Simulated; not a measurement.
Single-point calculation, with input and output: Al₃₁BeN₃₂ (charge +1) (part 1 of 2)

Al₃₁BeN₃₂ (defect cell, 64 atoms in the cell, total charge +1), computed with DFT, HSE06, PAW, plane waves (unnamed code).

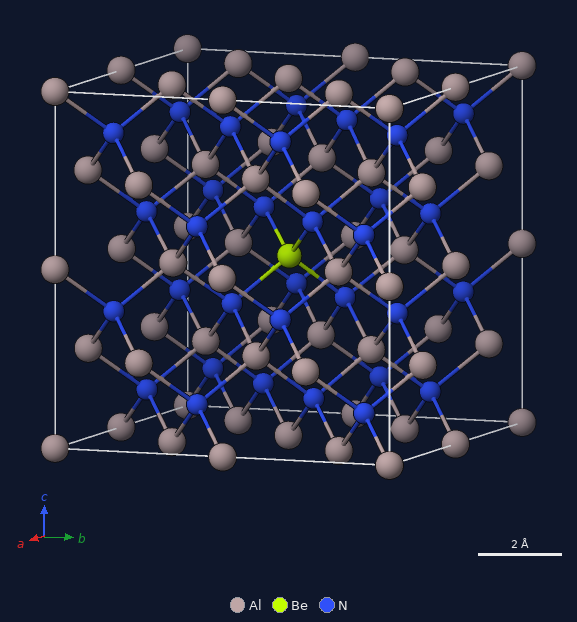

*The input geometry (ball-and-stick view of the cell of the calculation, seen slightly off an axis).*

Input
```yaml
crystal:
  lattice:
    - [8.755444, 0.000000, 0.000000]
    - [0.000000, 8.755444, 0.000000]
    - [0.000000, 0.000000, 8.755444]
  atoms:
    - { symbol: Al, position: [0.000192, 0.999849, 0.999973] }
    - { symbol: Al, position: [0.999735, 0.999426, 0.500932] }
    - { symbol: Al, position: [0.999746, 0.500846, 0.999559] }
    - { symbol: Al, position: [0.000409, 0.499338, 0.499462] }
    - { symbol: Al, position: [0.501240, 0.999438, 0.999570] }
    - { symbol: Al, position: [0.499686, 0.000074, 0.499437] }
    - { symbol: Al, position: [0.499675, 0.499311, 0.000169] }
    - { symbol: Al, position: [0.250673, 0.250337, 0.999941] }
    - { symbol: Al, position: [0.251978, 0.251637, 0.498326] }
    - { symbol: Al, position: [0.250464, 0.749213, 0.000095] }
    - { symbol: Al, position: [0.252436, 0.747734, 0.501577] }
    - { symbol: Al, position: [0.749571, 0.250136, 0.000103] }
    - { symbol: Al, position: [0.748091, 0.252126, 0.501478] }
    - { symbol: Al, position: [0.749901, 0.749511, 0.999169] }
    - { symbol: Al, position: [0.747911, 0.747570, 0.500006] }
    - { symbol: Al, position: [0.250675, 0.999815, 0.250443] }
    - { symbol: Al, position: [0.250491, 0.999967, 0.749327] }
    - { symbol: Al, position: [0.252008, 0.498229, 0.251770] }
    - { symbol: Al, position: [0.252433, 0.501496, 0.747861] }
    - { symbol: Al, position: [0.749552, 0.999978, 0.250243] }
    - { symbol: Al, position: [0.749894, 0.999033, 0.749639] }
    - { symbol: Al, position: [0.748073, 0.501366, 0.252235] }
    - { symbol: Al, position: [0.747901, 0.499894, 0.747704] }
    - { symbol: Al, position: [0.000193, 0.250318, 0.250438] }
    - { symbol: Al, position: [0.000305, 0.250149, 0.749311] }
    - { symbol: Al, position: [0.000309, 0.749209, 0.250272] }
    - { symbol: Al, position: [0.999359, 0.749531, 0.749635] }
    - { symbol: Al, position: [0.498640, 0.251708, 0.251822] }
    - { symbol: Al, position: [0.501839, 0.252082, 0.747844] }
    - { symbol: Al, position: [0.501808, 0.747727, 0.252226] }
    - { symbol: Al, position: [0.500267, 0.747581, 0.747693] }
    - { symbol: Be, position: [0.505598, 0.504549, 0.504369], spin: 0.4 }
    - { symbol: N, position: [0.125130, 0.124738, 0.124837] }
    - { symbol: N, position: [0.125854, 0.125483, 0.624327] }
    - { symbol: N, position: [0.125857, 0.624235, 0.125621] }
    - { symbol: N, position: [0.124957, 0.624648, 0.624738] }
    - { symbol: N, position: [0.624592, 0.125542, 0.125638] }
    - { symbol: N, position: [0.625017, 0.124614, 0.624702] }
    - { symbol: N, position: [0.624998, 0.624589, 0.124728] }
    - { symbol: N, position: [0.619117, 0.618750, 0.618849], spin: 0.4 }
    - { symbol: N, position: [0.375097, 0.374707, 0.124601] }
    - { symbol: N, position: [0.378370, 0.378070, 0.620545], spin: 0.4 }
    - { symbol: N, position: [0.375340, 0.873876, 0.125685] }
    - { symbol: N, position: [0.375577, 0.874675, 0.624714] }
    - { symbol: N, position: [0.874252, 0.374959, 0.125706] }
    - { symbol: N, position: [0.875037, 0.375193, 0.624694] }
    - { symbol: N, position: [0.874907, 0.874528, 0.125044] }
    - { symbol: N, position: [0.874182, 0.873829, 0.624381] }
    - { symbol: N, position: [0.375100, 0.124493, 0.374811] }
    - { symbol: N, position: [0.375338, 0.125581, 0.873990] }
    - { symbol: N, position: [0.378445, 0.620351, 0.378275], spin: 0.4 }
    - { symbol: N, position: [0.375577, 0.624616, 0.874795] }
    - { symbol: N, position: [0.874246, 0.125583, 0.375073] }
    - { symbol: N, position: [0.874916, 0.124937, 0.874629] }
    - { symbol: N, position: [0.875040, 0.624578, 0.375295] }
    - { symbol: N, position: [0.874188, 0.624285, 0.873940] }
    - { symbol: N, position: [0.124853, 0.374709, 0.374822] }
    - { symbol: N, position: [0.125945, 0.374984, 0.873967] }
    - { symbol: N, position: [0.125952, 0.873881, 0.375080] }
    - { symbol: N, position: [0.125305, 0.874523, 0.874641] }
    - { symbol: N, position: [0.620475, 0.378348, 0.378473], spin: 0.4 }
    - { symbol: N, position: [0.625000, 0.375181, 0.874787] }
    - { symbol: N, position: [0.624971, 0.874669, 0.375299] }
    - { symbol: N, position: [0.624680, 0.873825, 0.873950] }
  symmetry: { detect: false }
kpoints:
  mp_grid: { grid: [1, 1, 1], shift: [0.25, 0.25, 0.25] }
hamiltonian:
  xc: hse06
total_charge: 1
magnetization:
  spin_polarized: true
scf:
  occupations: { method: fermi_dirac, width: 0.01 }
output:
  forces: true
  eigenvalues: true
  populations: true
  charged_corrections: { epsilon: 8.5 }
  eigenstates: { kpoints: [[0.25, 0.25, 0.25]], e_range: [-6.0, 6.0], localisation: true }
```

Launch command:
```bash
dft run in.yaml --threads 8 --pin off --max-ram 17100MiB --runs-dir r --events-out ev --progress --plain
```

What the program printed
```
Pseudopotentials: kind: paw
Functional definition: HSE06
  parameter a = 0.25
  parameter omega = 0.11/bohr
  exchange = pbe_x - a*pbe_x_sr(omega) + a*exact_x_sr(omega)
  correlation = pbe_c
Crystal: 64 atoms, lattice volume = 671.173 Å³
Basis set: ecut = 420 eV, 13205 PW (Γ), exchange–correlation on 120×120×120 points (8 copies of the dense FFT grid, shifted against one another)
Bands: 192, of which v1, the nominal top of the filled ones, is band 127 counted from 1 (126 counted from 0)
Symmetry: 1 space group operations
k-points: 1
Non-local potential: Al, projectors of the file, l = 0: 2, l = 1: 2, l = 2: 1
Non-local potential: Be, projectors of the file, l = 0: 2, l = 1: 2, l = 2: 1
Non-local potential: N, projectors of the file, l = 0: 2, l = 1: 2, l = 2: 1
PAW form: soft (Blöchl's): semilocal exchange-correlation on the pseudo side does not see the compensation charge
PAW frozen core: Al, regenerated for the run's functional, and the local potential with it (the file was generated under x = pbe(κ = 0.804, μ = 0.2195149727645171), c = pbe(β = 0.06672455060314922))
PAW frozen core: Be, regenerated for the run's functional, and the local potential with it (the file was generated under x = pbe(κ = 0.804, μ = 0.2195149727645171), c = pbe(β = 0.06672455060314922))
PAW frozen core: N, regenerated for the run's functional, and the local potential with it (the file was generated under x = pbe(κ = 0.804, μ = 0.2195149727645171), c = pbe(β = 0.06672455060314922))
PAW one-centre angular grid: Al, 110 points (default); XC on 64 Gauss nodes
PAW one-centre angular grid: Be, 110 points (default); XC on 64 Gauss nodes
PAW one-centre angular grid: N, 110 points (default); XC on 64 Gauss nodes
Initial density: superposition of atomic densities (chi_scale 0.1, normalization cell, long waves kept (reshape's long-wave potential 0.04 eV rms))
Starting moments: Σ|m| = 2 μB on 5 of 64 sites
Initial wavefunctions: pseudopotential atomic-orbital guess
Functional: x = pbe(κ = 0.804, μ = 0.2195149727645171), c = pbe(β = 0.06672455060314922), warm-up for x = pbe(κ = 0.804, μ = 0.2195149727645171) + 0.25 (exact − pbe) at short range (hse, ω = 0.20786987370883472 Å⁻¹), c = pbe(β = 0.06672455060314922); HSE06 as pw.x's `hse` composes it (authors' and Libxc's form: `xc: wpbeh`)
iter 1 solved again at ethr=6.32e-2 eV; its pass at ethr=1.00e-1 eV (dr2=1.61e2 eV) is discarded
SCF iter   1: F=—  HF=-29179.431412 eV  |F-HF|=—  |Δ(HF+E_count)|=         —  Δρ=7.05e-2 (↑7.05e-2 ↓6.99e-2)  dr2=1.61e2  dr2_m=2.30e-1  M=2.000 μB ∫|m|=2.069 μB  β_m=0.30  ethr=6.32e-2  ⟨swp⟩=2.0  Hψ=2215  notcnv=0
preconditioner: auto → none  [insulator: Δε(μ)=0.356 eV  Ē_g=14.240 eV  σ=0.010 eV  W_gap=1.00  n_scr=146 (ndim 8)  ℏωp=22.8 eV  f_vac=0.000  D(μ)=0.00/eV (n_scr^D=0)]
SCF iter   2: F=—  HF=-29134.598354 eV  |F-HF|=—  |Δ(HF+E_count)|=    4.48e1  Δρ=2.69e-2 (↑2.33e-2 ↓2.69e-2)  dr2=1.85e1  dr2_m=2.82e-1  M=1.739 μB ∫|m|=1.904 μB  β_m=0.30  ethr=6.32e-2  ⟨swp⟩=3.0  Hψ=787  notcnv=0
SCF iter   3: F=—  HF=-29135.219965 eV  |F-HF|=—  |Δ(HF+E_count)|=   6.22e-1  Δρ=2.20e-2 (↑1.84e-2 ↓2.20e-2)  dr2=1.21e1  dr2_m=1.39e-1  M=2.000 μB ∫|m|=2.111 μB  β_m=0.30  ethr=7.28e-3  ⟨swp⟩=7.0  Hψ=1240  notcnv=0  defer=2
SCF iter   4: F=—  HF=-29133.510368 eV  |F-HF|=—  |Δ(HF+E_count)|=    1.71e0  Δρ=1.32e-2 (↑1.25e-2 ↓1.32e-2)  dr2=1.98e0  dr2_m=4.80e-2  M=1.998 μB ∫|m|=2.096 μB  β_m=0.30  ethr=4.78e-3  ⟨swp⟩=6.0  Hψ=960  notcnv=0  defer=2
SCF iter   5: F=—  HF=-29133.520356 eV  |F-HF|=—  |Δ(HF+E_count)|=   9.99e-3  Δρ=6.37e-3 (↑4.41e-3 ↓6.37e-3)  dr2=9.55e-1  dr2_m=4.36e-2  M=1.989 μB ∫|m|=2.100 μB  β_m=0.30  ethr=7.80e-4  ⟨swp⟩=5.0  Hψ=979  notcnv=0  defer=2
SCF iter   6: F=—  HF=-29133.388634 eV  |F-HF|=—  |Δ(HF+E_count)|=   1.32e-1  Δρ=2.44e-3 (↑2.44e-3 ↓2.16e-3)  dr2=1.05e-1  dr2_m=1.03e-2  M=1.999 μB ∫|m|=2.111 μB  β_m=0.30  ethr=3.76e-4  ⟨swp⟩=4.0  Hψ=790  notcnv=0  defer=2
iter 7 solved again at ethr=2.81e-6 eV; its pass at ethr=4.13e-5 eV (dr2=7.13e-3 eV) is discarded
SCF iter   7: F=—  HF=-29133.371869 eV  |F-HF|=—  |Δ(HF+E_count)|=   1.68e-2  Δρ=1.14e-3 (↑1.14e-3 ↓9.61e-4)  dr2=7.06e-3  dr2_m=4.94e-3  M=1.999 μB ∫|m|=2.123 μB  β_m=1.00  ethr=2.81e-6  ⟨swp⟩=4.0  Hψ=1908  notcnv=0  defer=2
SCF iter   8: F=—  HF=-29133.375974 eV  |F-HF|=—  |Δ(HF+E_count)|=   4.10e-3  Δρ=5.31e-4 (↑3.34e-4 ↓5.31e-4)  dr2=2.62e-3  dr2_m=4.10e-4  M=2.000 μB ∫|m|=2.157 μB  β_m=0.30  ethr=2.78e-6  ⟨swp⟩=7.0  Hψ=1196  notcnv=0  defer=2
SCF iter   9: F=—  HF=-29133.376217 eV  |F-HF|=—  |Δ(HF+E_count)|=   2.43e-4  Δρ=2.63e-4 (↑2.13e-4 ↓2.63e-4)  dr2=4.40e-4  dr2_m=1.60e-4  M=2.000 μB ∫|m|=2.159 μB  β_m=0.30  ethr=1.03e-6  ⟨swp⟩=3.5  Hψ=651  notcnv=0  defer=2
Mixer restart at iter 9: flushing history
spin-set hold released at iteration 9 (site moments contracting): the magnetisation degrees of freedom join the quasi-Newton model from the next iteration; the mixer history was flushed
SCF iter  10: F=—  HF=-29133.376469 eV  |F-HF|=—  |Δ(HF+E_count)|=   2.52e-4  Δρ=2.03e-4 (↑1.58e-4 ↓2.03e-4)  dr2=2.55e-4  dr2_m=1.17e-4  M=2.000 μB ∫|m|=2.163 μB  β_m=0.41  ethr=1.73e-7  ⟨swp⟩=4.0  Hψ=761  notcnv=0  defer=2
SCF iter  11: F=—  HF=-29133.376749 eV  |F-HF|=—  |Δ(HF+E_count)|=   2.80e-4  Δρ=2.27e-4 (↑1.31e-4 ↓2.27e-4)  dr2=1.05e-3  dr2_m=9.88e-5  M=2.000 μB ∫|m|=2.166 μB  β_m=0.13  ethr=1.00e-7  ⟨swp⟩=4.0  Hψ=771  notcnv=0  defer=1  recentre
SCF iter  12: F=—  HF=-29133.376615 eV  |F-HF|=—  |Δ(HF+E_count)|=   1.33e-4  Δρ=1.30e-4 (↑1.19e-4 ↓1.30e-4)  dr2=5.56e-5  dr2_m=5.98e-5  M=2.000 μB ∫|m|=2.165 μB  β_m=0.27  ethr=1.00e-7  ⟨swp⟩=3.5  Hψ=697  notcnv=0  defer=1
SCF iter  13: F=—  HF=-29133.376792 eV  |F-HF|=—  |Δ(HF+E_count)|=   1.76e-4  Δρ=6.70e-5 (↑2.15e-5 ↓6.70e-5)  dr2=4.45e-5  dr2_m=1.03e-5  M=2.000 μB ∫|m|=2.171 μB  β_m=0.23  ethr=2.19e-8  ⟨swp⟩=3.5  Hψ=916  notcnv=0
SCF iter  14: F=-29133.376791 eV  HF=-29133.376791 eV  |F-HF|=4.70e-7  |Δ(HF+E_count)|=   2.32e-7  Δρ=2.54e-5 (↑1.72e-5 ↓2.54e-5)  dr2=2.50e-6  dr2_m=1.98e-6  M=2.000 μB ∫|m|=2.172 μB  ethr=1.75e-8  ⟨swp⟩=3.0  Hψ=650  notcnv=0
SCF 1 stopped early in 14 iterations: F = -29133.376791 eV  dr2 = 2.50e-6
  greatest PAW one-centre occupation: 0.794 electrons in one spin orbital (limit 2), on the N atom at site 41 (counted from 0), in its partial waves of l = 0
Initial density: handed on by an earlier stage of this run
Starting moments: Σ|m| = 2 μB on 5 of 64 sites; this step starts from the density that it was given
Initial wavefunctions: those handed on with the density
Functional: x = pbe(κ = 0.804, μ = 0.2195149727645171) + 0.25 (exact − pbe) at short range (hse, ω = 0.20786987370883472 Å⁻¹), c = pbe(β = 0.06672455060314922); HSE06 as pw.x's `hse` composes it (authors' and Libxc's form: `xc: wpbeh`)
Exchange kernel: α = 0.2500, screened, ω = 0.2079 Å⁻¹, Wigner–Seitz truncation, v(0) = 833.9805 eV·Å³, q-mesh 1×1×1, nearest image of the exchange supercell L = 8.76 Å, pair-density grid 45×45×45, without the augmentation charges, whose exchange is taken in its separable form (sized by the pseudopotential files, 60×60×60 at the most)
Frozen-core exchange: fock
SCF iter   1: F=—  HF=-29146.217784 eV  |F-HF|=—  |Δ(HF+E_count)|=         —  Δρ=5.29e-3 (↑3.16e-3 ↓5.29e-3)  dr2=4.39e-1  dr2_m=2.80e-2  M=2.000 μB ∫|m|=2.316 μB  β_m=0.30  ethr=9.84e-9  ⟨swp⟩=19.0  Hψ=3268  notcnv=0
preconditioner: auto → none  [insulator: Δε(μ)=0.669 eV  Ē_g=15.069 eV  σ=0.010 eV  W_gap=1.00  n_scr=146 (ndim 8)  ℏωp=22.8 eV  f_vac=0.000  D(μ)=0.00/eV (n_scr^D=0)]
SCF iter   2: F=—  HF=-29146.295885 eV  |F-HF|=—  |Δ(HF+E_count)|=   7.81e-2  Δρ=4.17e-3 (↑2.78e-3 ↓4.17e-3)  dr2=1.16e-1  dr2_m=2.83e-2  M=2.000 μB ∫|m|=2.341 μB  β_m=0.38  ethr=9.84e-9  ⟨swp⟩=9.5  Hψ=2128  notcnv=0  defer=2
SCF iter   5: F=—  HF=-29146.285588 eV  |F-HF|=—  |Δ(HF+E_count)|=   1.62e-2  Δρ=7.17e-4 (↑2.75e-4 ↓7.17e-4)  dr2=4.85e-3  dr2_m=1.10e-3  M=2.000 μB ∫|m|=2.368 μB  β_m=0.58  ethr=9.84e-9  ⟨swp⟩=6.5  Hψ=1742  notcnv=0  defer=1
SCF iter   6: F=—  HF=-29146.285396 eV  |F-HF|=—  |Δ(HF+E_count)|=   1.92e-4  Δρ=2.51e-4 (↑2.51e-4 ↓1.62e-4)  dr2=2.36e-3  dr2_m=8.33e-5  M=2.000 μB ∫|m|=2.369 μB  β_m=0.52  ethr=9.84e-9  ⟨swp⟩=5.5  Hψ=1585  notcnv=0
SCF iter   7: F=-29146.284947 eV  HF=-29146.284968 eV  |F-HF|=2.08e-5  |Δ(HF+E_count)|=   4.27e-4  Δρ=1.33e-4 (↑1.33e-4 ↓7.34e-5)  dr2=6.00e-5  dr2_m=5.91e-5  M=2.000 μB ∫|m|=2.369 μB  ethr=9.84e-9  ⟨swp⟩=6.0  Hψ=1160  notcnv=0
SCF 2 stopped early in 7 iterations: F = -29146.284947 eV  dr2 = 6.00e-5
  Residual-converged pass: ⟨swp⟩=3.0  Hψ=863  notcnv=0  max |occ|·‖R‖ = 4.3e-6 eV (tolerance 6.7e-6 eV)  dr2=6.01e-5  dr2_m=5.91e-5  dr2_onsite=9.60e-6  max |Δocc| = 1.1e-20
  greatest PAW one-centre occupation: 0.800 electrons in one spin orbital (limit 2), on the N atom at site 41 (counted from 0), in its partial waves of l = 0
hybrid outer 1: dexx = +2.701e-1 eV, tail = 3.37e-4 eV
```

Time and hardware: a run of the HSE06 single point behind this (64 atoms in its input) took 13 s on one NVIDIA GB200 GPU, with 8 threads of Arm Neoverse V2. The host was shared with other jobs. The unnamed code was a development build.
